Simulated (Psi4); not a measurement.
**C3H8S2 (SMILES SCCCS) at MP3/cc-pVDZ**

Aim: the vertical singlet–triplet gap of C3H8S2 at MP3/cc-pVDZ, from 2 runs. 

Program for the calculation: Psi4 1.11.

1 further run of the same task is left out (set aside as unsound or not needed).

**1. The molecule**

The species is C3H8S2 (13 atoms), meant as a singlet with charge 0. As SMILES, `SCCCS`. The shape is that of a PBE0-D4/def2-TZVP optimisation. This is one conformer, not always the lowest.

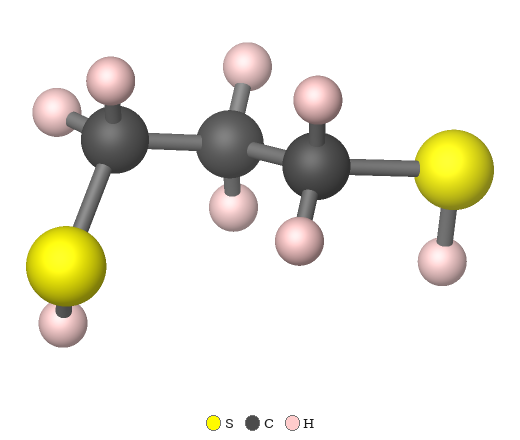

The structure, seen from a chosen angle (sulfur yellow, carbon dark grey, hydrogen pink).

**2. A single-point energy at MP3/cc-pVDZ**

Contents of c3h8s2.in:

```
memory 1.6 GB

molecule {
  0 1
  S
  C 1 1.814638
  C 2 1.520293 1 114.98584
  C 3 1.516285 2 113.29094 1 -64.29367
  S 4 1.809841 3 113.92325 2 -179.14344
  H 1 1.342893 2 96.60739 3 -66.21101
  H 2 1.093788 3 110.61658 4 53.56672
  H 2 1.090997 7 106.83614 3 -120.67204
  H 3 1.095094 4 109.59534 5 58.35835
  H 3 1.095107 9 106.31654 4 117.84947
  H 4 1.090536 3 111.04622 9 -66.02006
  H 4 1.093892 11 107.04579 3 120.49076
  H 5 1.342692 4 96.80904 11 57.41653
  symmetry c1
  no_reorient
  no_com
}

set {
  basis cc-pVDZ
  puream true
  e_convergence 1e-09
  d_convergence 1e-08
  scf_type pk
  num_frozen_docc 13
  mp_type conv
}

e_tot, wfn = energy("mp3", return_wfn=True)
print_variables()
```

Launch:

```console
$ psi4 -n 1 c3h8s2.in c3h8s2.out
```

c3h8s2.out:

```text
Psi4 1.11 release

   => Loading Basis Set <=

    Name: CC-PVDZ
    Role: ORBITAL
    Keyword: BASIS

         ---------------------------------------------------------
                                   SCF
                              RHF Reference
                        1 Threads,   1525 MiB Core
         ---------------------------------------------------------

  ==> Geometry <==

    Molecular point group: c1
    Full point group: C1

    Geometry (in Angstrom), charge = 0, multiplicity = 1:

       Center              X                  Y                   Z               Mass
    ------------   -----------------  -----------------  -----------------  -----------------
         S            0.535157193768     1.624707633885    -1.730680393809    31.972071174400
         C            0.535157193768     1.624707633885     0.083957606191    12.000000000000
         C            0.535157193768     0.246695504036     0.726120650783    12.000000000000
[... 9 lines of this table left out ...]
         H            0.244754753333    -2.724856759828     0.483012740737     1.007825032230

  Running in c1 symmetry.

  Rotational constants: A =      0.29781  B =      0.03658  C =      0.03446 [cm^-1]
  Rotational constants: A =   8928.02739  B =   1096.67272  C =   1033.01910 [MHz]
  Nuclear repulsion =  274.505865134244800

  Charge       = 0
  Multiplicity = 1
  Electrons    = 58
  Nalpha       = 29
  Nbeta        = 29

  ==> Algorithm <==

  SCF Algorithm Type is PK.
  DIIS enabled.
  MOM disabled.
  Fractional occupation disabled.
  Guess Type is SAD.
  Energy threshold   = 1.00e-09
  Density threshold  = 1.00e-08
  Integral threshold = 1.00e-12

  ==> Primary Basis <==

  Basis Set: CC-PVDZ
    Blend: CC-PVDZ
    Number of shells: 58
    Number of basis functions: 118
    Number of Cartesian functions: 123
    Spherical Harmonics?: true
    Max angular momentum: 2

  ==> Integral Setup <==

  Using in-core PK algorithm.
   Calculation information:
      Number of atoms:                  13
      Number of AO shells:              58
      Number of primitives:            206
      Number of atomic orbitals:       123
      Number of basis functions:       118

      Integral cutoff                 1.00e-12
      Number of threads:                 1

  Performing in-core PK
  Using 49301462 doubles for integral storage.
  We computed 1358402 shell quartets total.
  Whereas there are 1464616 unique shell quartets.

  ==> DiskJK: Disk-Based J/K Matrices <==

    J tasked:                  Yes
    K tasked:                  Yes
    wK tasked:                  No
    Memory [MiB]:             1144
    Schwarz Cutoff:          1E-12

  Minimum eigenvalue in the overlap matrix is 4.3299327217E-03.
  Reciprocal condition number of the overlap matrix is 7.3206541693E-04.
    Using symmetric orthogonalization.

  ==> Pre-Iterations <==

  SCF Guess: Superposition of Atomic Densities via on-the-fly atomic UHF (no occupation information).

   -------------------------
    Irrep   Nso     Nmo
   -------------------------
     A        118     118
   -------------------------
    Total     118     118
   -------------------------

  ==> Iterations <==

                        Total Energy        Delta E     RMS |[F,P]|

   @RHF iter SAD:  -912.96756400284528   -9.12968e+02   0.00000e+00
   @RHF iter   1:  -913.21834917317699   -2.50785e-01   3.16793e-03 ADIIS/DIIS
   @RHF iter   2:  -913.31423825330592   -9.58891e-02   1.27537e-03 ADIIS/DIIS
   @RHF iter   3:  -913.32744824991198   -1.32100e-02   3.92249e-04 ADIIS/DIIS
   @RHF iter   4:  -913.32932474776726   -1.87650e-03   9.28293e-05 DIIS
   @RHF iter   5:  -913.32942871705586   -1.03969e-04   1.99669e-05 DIIS
   @RHF iter   6:  -913.32943504966829   -6.33261e-06   4.55492e-06 DIIS
   @RHF iter   7:  -913.32943545262492   -4.02957e-07   1.37606e-06 DIIS
   @RHF iter   8:  -913.32943548540732   -3.27824e-08   4.25824e-07 DIIS
   @RHF iter   9:  -913.32943548872538   -3.31806e-09   1.05060e-07 DIIS
   @RHF iter  10:  -913.32943548894741   -2.22030e-10   2.88857e-08 DIIS
   @RHF iter  11:  -913.32943548896242   -1.50067e-11   1.01791e-08 DIIS
   @RHF iter  12:  -913.32943548896537   -2.95586e-12   2.98083e-09 DIIS
  Energy and wave function converged.

  ==> Post-Iterations <==

    Orbital Energies [Eh]
    ---------------------

    Doubly Occupied:

       1A    -91.951937     2A    -91.946564     3A    -11.272341
       4A    -11.263978     5A    -11.245290     6A     -8.955307
       7A     -8.949818     8A     -6.637393     9A     -6.635887
[... 6 lines of this table left out ...]
      28A     -0.368623    29A     -0.346769

    Virtual:

      30A      0.148385    31A      0.165921    32A      0.186250
      33A      0.214931    34A      0.218273    35A      0.232088
      36A      0.250095    37A      0.264003    38A      0.268152
[... 26 lines of this table left out ...]
     117A      2.952100   118A      2.989252

    Final Occupation by Irrep:
              A
    DOCC [    29 ]
    NA   [    29 ]
    NB   [    29 ]

  @RHF Final Energy:  -913.32943548896537

   => Energetics <=

    Nuclear Repulsion Energy =            274.5058651342448002
    One-Electron Energy =               -1804.2341458770063127
    Two-Electron Energy =                 616.3988452537960256
    Total Energy =                       -913.3294354889653732

Computation Completed

Properties will be evaluated at   0.000000,   0.000000,   0.000000 [a0]

Properties computed using the SCF density matrix

 Multipole Moments:

[... 5 lines left out ...]
 Dipole X            :         -1.8487624            2.4262683            0.5775058
 Dipole Y            :         -1.6727902            1.9605629            0.2877727
 Dipole Z            :         -1.5308316            1.6549830            0.1241514
[... 20 lines left out ...]
 OEINTS: Overlap, kinetic, potential, dipole, and quadrupole integrals
[... 12 lines left out ...]
  CCL_ENERGY                    => (empty)
[... 21 lines left out ...]
  DIE_IF_NOT_CONVERGED          => (empty)
[... 16 lines left out ...]
  E_CONVERGENCE                 => 1e-09           !
[... 14 lines left out ...]
  LS_THC_WEIGHTS_TOLERANCE      => (empty)
[... 1 line left out ...]
  MAX_MOGRAD_CONVERGENCE        => (empty)
[... 1 line left out ...]
  MBIS_D_CONVERGENCE            => (empty)
[... 30 lines left out ...]
  PCG_CONVERGENCE               => (empty)
[... 18 lines left out ...]
  RMS_MOGRAD_CONVERGENCE        => (empty)
  R_CONVERGENCE                 => (empty)
[... 8 lines left out ...]
  TPDM_ABCD_TYPE                => (empty)
  WFN                           => (empty)
  WFN_TYPE                      => OMP3            !
  WRITER_FILE_LABEL             => (empty)
  ZORA_BASIS_TOLERANCE          => (empty)
  ZORA_NR_DEBUG                 => (empty)
  ZORA_PRUNING_SCHEME           => (empty)
  ZORA_RADIAL_POINTS            => (empty)
  ZORA_SPHERICAL_POINTS         => (empty)

 ==============================================================================
 ==============================================================================
 ==============================================================================

                             MP3

 ==============================================================================
 ==============================================================================
 ==============================================================================

	MO spaces per irreps...

	IRREP   FC    OCC   VIR  FV
	==============================
	   A    13    16    89    0
	==============================

	Computing MP2 energy using SCF MOs (Canonical MP2)...
	==============================================================================
	Nuclear Repulsion Energy (a.u.)    :   274.50586513424480
	SCF Energy (a.u.)                  :  -913.32943548896537
	REF Energy (a.u.)                  :  -913.32943548896537
	Alpha-Alpha Contribution (a.u.)    :    -0.08351664282112
	Alpha-Beta Contribution (a.u.)     :    -0.53518165509817
	Beta-Beta Contribution (a.u.)      :    -0.08351664282112
	Scaled_SS Correlation Energy (a.u.):    -0.05567776188075
	Scaled_OS Correlation Energy (a.u.):    -0.64221798611781
	SCS-MP2 Total Energy (a.u.)        :  -914.02733123696396
	SOS-MP2 Total Energy (a.u.)        :  -914.02517164059304
	SCSN-MP2 Total Energy (a.u.)       :  -913.62341407169583
	SCS-MP2-VDW Total Energy (a.u.)    :  -914.09798465031224
	SOS-PI-MP2 Total Energy (a.u.)     :  -914.07868980610283
	MP2 Correlation Energy (a.u.)      :    -0.70221494074042
	MP2 Total Energy (a.u.)            :  -914.03165042970579
	==============================================================================

	Computing MP3 energy using SCF MOs (Canonical MP3)...
	==============================================================================
	Nuclear Repulsion Energy (a.u.)    :   274.50586513424480
	SCF Energy (a.u.)                  :  -913.32943548896537
	REF Energy (a.u.)                  :  -913.32943548896537
	Alpha-Alpha Contribution (a.u.)    :    -0.08145419199106
	Alpha-Beta Contribution (a.u.)     :    -0.60127852140100
	Beta-Beta Contribution (a.u.)      :    -0.08145419199106
	MP2.5 Correlation Energy (a.u.)    :    -0.73320092306176
	MP2.5 Total Energy (a.u.)          :  -914.06263641202713
	SCS-MP3 Total Energy (a.u.)        :  -914.04282422812457
	3rd Order Energy (a.u.)            :    -0.06197196464268
	MP3 Correlation Energy (a.u.)      :    -0.76418690538313
	MP3 Total Energy (a.u.)            :  -914.09362239434847
	==============================================================================

	total time  =          8 seconds =       0.13 minutes

  Variable Map:
  ----------------------------------------------------------------------------
  "CURRENT CORRELATION ENERGY"             =>      -0.764186905383
  "CURRENT ENERGY"                         =>    -914.093622394348
  "CURRENT REFERENCE ENERGY"               =>    -913.329435488965
  "DD SOLVATION ENERGY"                    =>       0.000000000000
  "HF KINETIC ENERGY"                      =>     913.322243422569
  "HF POTENTIAL ENERGY"                    =>   -1826.651678911534
  "HF TOTAL ENERGY"                        =>    -913.329435488965
  "HF VIRIAL RATIO"                        =>       2.000007874621
  "MP2 CORRELATION ENERGY"                 =>      -0.702214940740
  "MP2 DOUBLES ENERGY"                     =>      -0.702214940740
  "MP2 OPPOSITE-SPIN CORRELATION ENERGY"   =>      -0.535181655098
  "MP2 SAME-SPIN CORRELATION ENERGY"       =>      -0.167033285642
  "MP2 SINGLES ENERGY"                     =>       0.000000000000
  "MP2 TOTAL ENERGY"                       =>    -914.031650429706
  "MP2.5 CORRELATION ENERGY"               =>      -0.733200923062
  "MP2.5 DOUBLES ENERGY"                   =>      -0.733200923062
  "MP2.5 OPPOSITE-SPIN CORRELATION ENERGY" =>      -0.568230088250
  "MP2.5 SAME-SPIN CORRELATION ENERGY"     =>      -0.164970834812
  "MP2.5 SINGLES ENERGY"                   =>       0.000000000000
  "MP2.5 TOTAL ENERGY"                     =>    -914.062636412027
  "MP3 CORRELATION ENERGY"                 =>      -0.764186905383
  "MP3 DOUBLES ENERGY"                     =>      -0.764186905383
  "MP3 OPPOSITE-SPIN CORRELATION ENERGY"   =>      -0.601278521401
  "MP3 SAME-SPIN CORRELATION ENERGY"       =>      -0.162908383982
  "MP3 SINGLES ENERGY"                     =>       0.000000000000
  "MP3 TOTAL ENERGY"                       =>    -914.093622394348
  "NUCLEAR REPULSION ENERGY"               =>     274.505865134245
  "ONE-ELECTRON ENERGY"                    =>   -1804.234145877006
  "PCM POLARIZATION ENERGY"                =>       0.000000000000
  "PE ENERGY"                              =>       0.000000000000
  "SCF ITERATION ENERGY"                   =>    -913.329435488965
  "SCF ITERATIONS"                         =>      12.000000000000
  "SCF TOTAL ENERGY"                       =>    -913.329435488965
  "SCS(N)-MP2 CORRELATION ENERGY"          =>      -0.293978582730
  "SCS(N)-MP2 TOTAL ENERGY"                =>    -913.623414071696
  "SCS-MP2 CORRELATION ENERGY"             =>      -0.697895747999
  "SCS-MP2 TOTAL ENERGY"                   =>    -914.027331236964
  "SCS-MP2-VDW CORRELATION ENERGY"         =>      -0.768549161347
  "SCS-MP2-VDW TOTAL ENERGY"               =>    -914.097984650312
  "SCS-MP3 CORRELATION ENERGY"             =>      -0.713388739159
  "SCS-MP3 TOTAL ENERGY"                   =>    -914.042824228125
  "SOS-MP2 CORRELATION ENERGY"             =>      -0.695736151628
  "SOS-MP2 TOTAL ENERGY"                   =>    -914.025171640593
  "SOS-PI-MP2 CORRELATION ENERGY"          =>      -0.749254317137
  "SOS-PI-MP2 TOTAL ENERGY"                =>    -914.078689806103
  "TWO-ELECTRON ENERGY"                    =>     616.398845253796

  Array Variable Map:
  ----------------------------------------------------------------------------
  "CURRENT DIPOLE"                         =>       0.577505834922 ... 0.124151435365 1 by 3
  "SCF DIPOLE"                             =>       0.577505834922 ... 0.124151435365 1 by 3
  "SCF TOTAL ENERGIES"                     =>    -912.967564002845 ... -913.329435488965 1 by 13

    Psi4 run time: 0:00:28.36
```

It took 29 s on 1 thread of Intel Xeon 6975P-C (Granite Rapids), shared host; peak memory 1.3 GiB.

(Part 1 of 2 ends here.)
